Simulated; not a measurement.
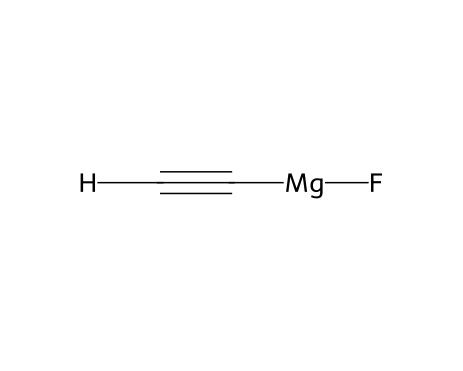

The picture comes from a calculation with the program.

Skeletal drawing of a molecule.

Q: Transcribe the drawing into SMILES.

A: C#[C][Mg][F]

Q: Give the formula, hydrogens included.

A: C2HFMg.

Q: An optimisation with PBE0-D4/def2-TZVP gave a structure of which point group?

A: C∞v.

The PBE0-D4/def2-TZVP relaxation behind this (5 atoms in its input) took 7 s of wall time on 2 threads of Intel Xeon 6975P-C. The host was shared, and the program was a development build.
